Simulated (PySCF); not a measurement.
# CH5B− (SMILES [BH2-]C) at 6 levels

Aim: a comparison of 6 runs (U-wB97X-V/STO-3G, UB2PLYP/STO-3G, UB3LYP/STO-3G, UPBE/STO-3G, UMP2/STO-3G, FCI/STO-3G) of CH5B−. The job is set up through a Python script.

The results are computed with PySCF 2.14.0.

5 further runs of the same task are left out: 5 set aside as unsound or not needed.

## Step 1: Starting point

CH5B− has 7 atoms, charge -1, and is taken as a doublet. As SMILES, `[BH2-]C`. The B1–H3 distance was set to 1.867 Å, away from the relaxed value. At this shape a bond of the SMILES string is far longer than usual.

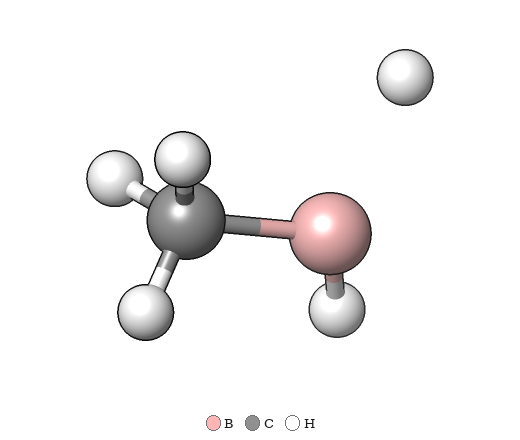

The structure, seen from a chosen angle (boron pink, carbon grey, hydrogen white).

## Step 2: The energy at U-wB97X-V/STO-3G (run 1)

The input, calc.py:

```python
from pyscf import gto, dft

mol = gto.M(
    atom='''
B     -1.577164    -0.924095     0.298909
C     -0.637063     1.975898    -0.281879
H      1.070360    -3.121979     1.082624
H     -2.982421    -1.799870    -1.371609
H      0.466443     2.792448     1.284326
H      0.590333     2.188114    -1.978985
H     -2.225283     3.285043    -0.600733
''',
    max_memory=1860,
    basis='sto-3g',
    unit='bohr',
    charge=-1,
    verbose=4,
    spin=1,
)

mf = dft.UKS(mol, xc='wb97x-v')
mf.grids.level = 5
mf.conv_tol = 1e-10
mf.nlcgrids.level = 1
mf.kernel()
if not mf.converged:
    mf = mf.newton().run(mf.mo_coeff, mf.mo_occ)

e_final = mf.e_tot
print('E(%s) = %.9f' % ('WB97X-V', e_final))
```

Launch:

```sh
OMP_NUM_THREADS=1 python calc.py
```

Log:

```text
PySCF version 2.14.0

[... 116 lines left out ...]
converged SCF energy = -64.8626225664871  <S^2> = 0.75358261  2S+1 = 2.0035794
E(WB97X-V) = -64.862622566
```

Run time: 30 s. Hardware: 1 thread of Arm Neoverse V1, shared host; peak memory 0.19 GiB.

## Step 3: The energy at UB2PLYP/STO-3G (run 2)

The input, input.py:

```python
from pyscf import gto, dft, mp

mol = gto.M(
    atom='''
B   -0.834599  -0.489010   0.158176
C   -0.337119   1.045600  -0.149164
H    0.566410  -1.652080   0.572900
H   -1.578229  -0.952450  -0.725824
H    0.246831   1.477700   0.679636
H    0.312391   1.157900  -1.047234
H   -1.177569   1.738370  -0.317894
''',
    max_memory=1860,
    charge=-1,
    basis='sto-3g',
    verbose=4,
    spin=1,
)

mf = dft.UKS(mol)
mf.xc = '0.53*HF + 0.47*B88, 0.73*LYP'
mf.conv_tol = 1e-10
mf.grids.level = 5
mf.kernel()
if not mf.converged:
    mf = mf.newton().run(mf.mo_coeff, mf.mo_occ)

pt = mp.MP2(mf, frozen=2).run()
etot = mf.e_tot + 0.27 * pt.e_corr
print('PT2 part  %.8f' % (0.27 * pt.e_corr))
print('Final energy', etot)
```

Launch:

```sh
OMP_NUM_THREADS=1 python input.py
```

Log:

```text
PySCF version 2.14.0

[... 58 lines left out ...]
WARN: HOMO 0.0119296830758986 >= LUMO 0.0119296830758979
[... 50 lines left out ...]
converged SCF energy = -64.7044101551859  <S^2> = 0.75890362  2S+1 = 2.0088839
[... 1 line left out ...]
******** <class 'pyscf.mp.ump2.UMP2'> ********
nocc = (np.int64(7), np.int64(6)), nmo = (13, 13)
frozen orbitals 2
E(UMP2) = -64.8286653487724  E_corr = -0.124255193586533
E(SCS-UMP2) = -64.8457129947052  E_corr = -0.141302839519262
E_corr(same-spin) = -0.0090039147514355
E_corr(oppo-spin) = -0.115251278835098
PT2 part  -0.03354890
Final energy -64.73795905745428
```

It took 5.1 s on 1 thread of Arm Neoverse V1, shared host; peak memory 0.19 GiB.

Runs 3 to 5 aren't shown in full; the table further down has their settings and results.

## Step 4: A single-point energy at FCI/STO-3G (run 6)

The input, input.xyz:

```xyz
7

B     -0.834599    -0.489010     0.158176
C     -0.337119     1.045600    -0.149164
H      0.566410    -1.652080     0.572900
H     -1.578229    -0.952450    -0.725824
H      0.246831     1.477700     0.679636
H      0.312391     1.157900    -1.047234
H     -1.177569     1.738370    -0.317894
```

The input, run.py:

```python
from pyscf import gto, mcscf

system = gto.M(
    atom='input.xyz',
    spin=1,
    max_memory=1860,
    verbose=4,
    basis='sto-3g',
    charge=-1,
)

hf = system.ROHF()
hf.conv_tol = 1e-10
hf.kernel()
if not hf.converged:
    hf = hf.newton().run(hf.mo_coeff, hf.mo_occ)

cas = mcscf.CASCI(hf, hf.mo_coeff.shape[-1] - 2, (system.nelec[0] - 2, system.nelec[1] - 2))  # full CI above the frozen core
cas.fix_spin_(ss=0.75)
cas.kernel()
energy = cas.e_tot
print('E = %.10f Eh' % energy)
```

Launch:

```sh
OMP_NUM_THREADS=1 python run.py
```

Log:

```text
PySCF version 2.14.0

[INPUT] num. atoms = 7
[INPUT] num. electrons = 17
[INPUT] charge = -1
[INPUT] spin (= nelec alpha-beta = 2S) = 1
[INPUT] symmetry False subgroup None
[INPUT] Mole.unit = angstrom
[INPUT] Symbol           X                Y                Z      unit          X                Y                Z       unit  Magmom
[INPUT]  1 B     -0.834599000000  -0.489010000000   0.158176000000 AA   -1.577163533836  -0.924094972174   0.298909319479 Bohr   0.0
[INPUT]  2 C     -0.337119000000   1.045600000000  -0.149164000000 AA   -0.637062581387   1.975897635845  -0.281879107645 Bohr   0.0
[INPUT]  3 H      0.566410000000  -1.652080000000   0.572900000000 AA    1.070359774215  -3.121978735871   1.082624096763 Bohr   0.0
[INPUT]  4 H     -1.578229000000  -0.952450000000  -0.725824000000 AA   -2.982420571846  -1.799869647342  -1.371608574636 Bohr   0.0
[INPUT]  5 H      0.246831000000   1.477700000000   0.679636000000 AA    0.466442989053   2.792448294270   1.284325904395 Bohr   0.0
[INPUT]  6 H      0.312391000000   1.157900000000  -1.047234000000 AA    0.590333433779   2.188113879634  -1.978985448333 Bohr   0.0
[INPUT]  7 H     -1.177569000000   1.738370000000  -0.317894000000 AA   -2.225282902778   3.285043203160  -0.600732596642 Bohr   0.0

nuclear repulsion = 29.7494884497434
number of shells = 11
number of NR pGTOs = 45
number of NR cGTOs = 15
basis = sto-3g
ecp = {}

******** <class 'pyscf.scf.rohf.ROHF'> ********
method = ROHF
initial guess = minao
damping factor = 0
level_shift factor = 0
DIIS = <class 'pyscf.scf.diis.CDIIS'>
diis_start_cycle = 1
diis_space = 8
diis_damp = 0
SCF conv_tol = 1e-10
SCF conv_tol_grad = None
SCF max_cycles = 50
direct_scf = True
direct_scf_tol = 1e-13
num. doubly occ = 8  num. singly occ = 1
Set gradient conv threshold to 1e-05
init E= -64.1411763408234
  HOMO = 0.0868265860086774  LUMO = 0.253776891432622  gap/eV = 4.54295
cycle= 1 E= -64.2998999388111  delta_E= -0.159  |g|= 0.248  |ddm|= 2.02
  HOMO = 0.408111246985243  LUMO = 0.7220929360504  gap/eV = 8.54388
cycle= 2 E= -64.348323124232  delta_E= -0.0484  |g|= 0.0553  |ddm|= 0.47
  HOMO = 0.354981165332521  LUMO = 0.690325122085837  gap/eV = 9.12517
cycle= 3 E= -64.3516333589816  delta_E= -0.00331  |g|= 0.0131  |ddm|= 0.146
  HOMO = 0.361359821069757  LUMO = 0.692392623155752  gap/eV = 9.00786
cycle= 4 E= -64.3517766497995  delta_E= -0.000143  |g|= 0.00271  |ddm|= 0.0308
  HOMO = 0.361582187245043  LUMO = 0.69178171551911  gap/eV = 8.98519
cycle= 5 E= -64.3517877447869  delta_E= -1.11e-05  |g|= 0.000716  |ddm|= 0.00875
  HOMO = 0.361673076067727  LUMO = 0.69168316807746  gap/eV = 8.98003
cycle= 6 E= -64.3517886512931  delta_E= -9.07e-07  |g|= 0.000187  |ddm|= 0.00265
  HOMO = 0.36161215510549  LUMO = 0.691674125677938  gap/eV = 8.98144
cycle= 7 E= -64.3517887205051  delta_E= -6.92e-08  |g|= 2.97e-05  |ddm|= 0.000796
  HOMO = 0.361624255060138  LUMO = 0.691675858397748  gap/eV = 8.98116
cycle= 8 E= -64.3517887221248  delta_E= -1.62e-09  |g|= 5.1e-06  |ddm|= 0.000133
  HOMO = 0.36162221986126  LUMO = 0.691675022645833  gap/eV = 8.98119
cycle= 9 E= -64.3517887221513  delta_E= -2.65e-11  |g|= 9.52e-07  |ddm|= 1.39e-05
  HOMO = 0.361622785628419  LUMO = 0.691675350728854  gap/eV = 8.98119
Extra cycle  E= -64.351788722152  delta_E= -7.11e-13  |g|= 3.09e-07  |ddm|= 1.85e-06
converged SCF energy = -64.351788722152

******** <class 'pyscf.mcscf.casci.CASCI'> ********
CAS (7e+6e, 13o), ncore = 2, nvir = 0
natorb = False
canonicalization = True
sorting_mo_energy = False
******** <class 'pyscf.fci.addons.SpinPenaltyFCISolver'> ********
max. cycles = 200
conv_tol = 1e-08
davidson only = True
linear dependence = 1e-12
level shift = 0.001
max iter space = 12
nroots = 1
pspace_size = 400
spin = None
Density matrix diagonal elements [1.98450057 1.97603286 1.97339728 1.9732815  1.97243382 1.90846031
 0.99848912 0.09553346 0.02671291 0.02562392 0.02178176 0.02230185
 0.02145066]
CASCI converged
CASCI E = -64.4925213572062  E(CI) = -28.2746880660955  S^2 = 0.7500000
E = -64.4925213572 Eh
```

Run time: 77 s. Hardware: 1 thread of Arm Neoverse V1, shared host; peak memory 0.76 GiB.

## Step 5: Overview of the runs

```
run             level  nlc grid  frozen core orbitals  energy (Eh)  HOMO energy (eV)  LUMO energy (eV)   ⟨S²⟩  wall time
  1  U-wB97X-V/STO-3G         1                     –   -64.862623              4.06             14.50  0.754       30 s
  2    UB2PLYP/STO-3G         –                     2   -64.737959              4.92             14.27  0.759      5.1 s
  3     UB3LYP/STO-3G         –                     –   -64.899051              6.69             11.93  0.754      6.9 s
  4       UPBE/STO-3G         –                     –   -64.778058              8.02             11.29  0.755      4.8 s
  5       UMP2/STO-3G         –                     2   -64.446052              2.69             18.16  0.854     0.89 s
  6        FCI/STO-3G         –                     2   -64.492521                 –                 –      –       77 s
```

## Step 6: Results

| quantity | value |
| --- | --- |
| run 6: total energy | -64.49252 Eh |
| run 6: correlation energy (2 core orbitals frozen) | -140.7 mEh |

In words: Against full CI in this basis: UMP2 +46.5 mEh. Totals of different functionals can't be ranked against each other. In runs 1, 2, 3, 4, 5, 6 the HOMO lies above zero, so the outermost electron may be held by the basis alone. In runs 1, 2, 3, 4, 5, 6 the basis is minimal, so the values are rough. Spin contamination of the reference: run 5 ⟨S²⟩ = 0.85. All runs together took 2.1 min, the longest 77 s.
